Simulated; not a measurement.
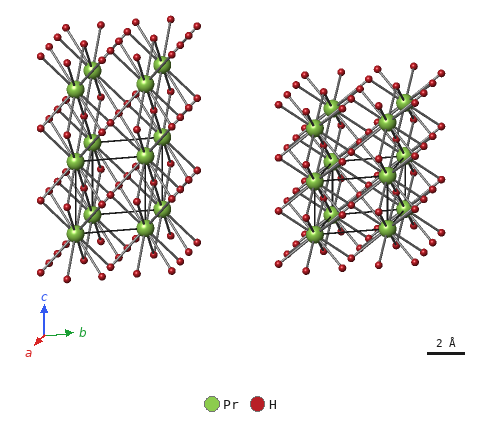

Two geometries of crystalline PrH3 (a generated structure, set up in P6/mmm) (coarse preliminary run), drawn at one scale. One is the start of a relaxation, the other its converged end. A ball-and-stick model of the cell of the calculation, repeated 1 × 1 × 2 with one cell outlined, seen slightly off an axis.

These are results of DFT PBE, scalar-relativistic, plane waves, PAW; 4f electrons in the core of a trivalent norm-conserving potential, not measurements. Settings: plane-wave cutoff 660 eV; k-point mesh 6 × 6 × 4; occupations gaussian; smearing width 0.1 eV; no spin polarisation; cell and atoms relaxed; force threshold 0.04 eV/Å; at most 70 steps.

> Which one is relaxed?

The right one is the relaxed one. The energy falls by 420 meV per atom in 8 accepted moves (9 points after the start). All forces vanish by symmetry, so only the cell relaxes. Pressure: −10.02 GPa at the start and −0.04 GPa at the end. The SCF was repeated once at an unchanged geometry on a basis and grid sized afresh for the cell, which shifted the energy by 0.1 meV per atom at most. The atoms keep their places relative to the cell (all moves are under 0.005 Å). The drawn cell changes as follows: a = b 3.951 → 4.110 Å (+4.0 %), c 4.059 → 2.989 Å (−26.4 %); the volume changes by −20.3 %. Near-neighbour distances that change, for instance: Pr–Pr 4.059 → 2.989 Å, H–Pr 2.832 → 2.541 Å. Among the angles between lasting bonds that change: Pr–H–Pr 91.6° → 72.1°, Pr–H–Pr 88.4° → 107.9°. The space group stays P6/mmm (No. 191). The run took 17 s on 1 thread of Intel(R) Xeon(R) Processor @ 2.70GHz, with other jobs on the host, peak memory 0.34 GiB.

Limits of the set-up: the k-point mesh is coarse for a cell with partly filled bands.
